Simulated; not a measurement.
# Phonon dispersion of KF

KF, hexagonal, space group P6₃/mmc (No. 194), with a = 4.486 Å and c = 5.275 Å. The phonons were computed with r²SCAN from force constants that density-functional perturbation theory gave on 3 × 3 × 2 wavevectors (a plane-wave cutoff of 500 eV and 6 × 6 × 4 k-points), at the computed lattice constants. The density of states beside it is slightly smoothed.

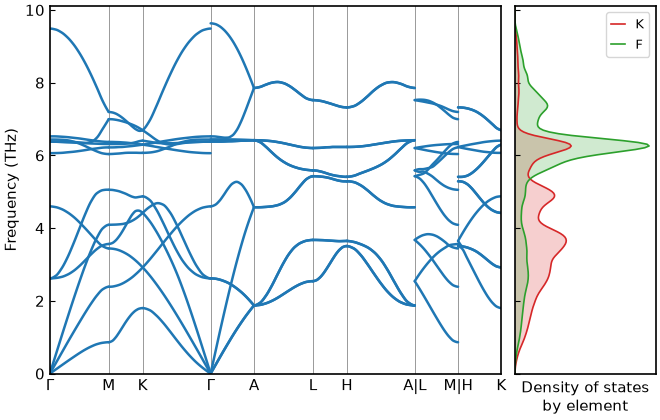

**Which of the acoustic branches coincide along a line from Γ?** Along Γ–A, for example, the two lowest branches coincide: they are the transverse acoustic pair, which reaches 1.87 THz at A.

**How many atoms does the primitive cell hold, judging by the number of branches?** Four: there are 12 branches, three for each atom.

**What do the slopes of the acoustic branches at Γ tell?** Next to Γ, towards M, the slopes of the three acoustic branches are 0.9, 2.2 and 4.0 km/s; these are the speeds of sound in that direction.

**What is the highest frequency on the path, in THz and in meV?** 9.63 THz, which is 39.8 meV.

In the lowest 30 % of the frequency range K has 69 % of the density of states, in the highest quarter F has 81 %. The LO–TO splitting is included. It puts the highest mode at Γ, approached from A, at 9.63 THz; without it all modes there would lie at 6.52 THz or below. The splitting depends on the direction from which Γ is reached, so some branches jump there.

This is a hypothetical crystal: its structure was drawn up for calculations, not measured.

Measured cost: 14 min on 4 threads of Arm Neoverse V1, shared host (DFPT phonons, r2SCAN, KF, 4 atoms, k-mesh 6×6×4, cutoff 500 eV, q-mesh 3×3×2).
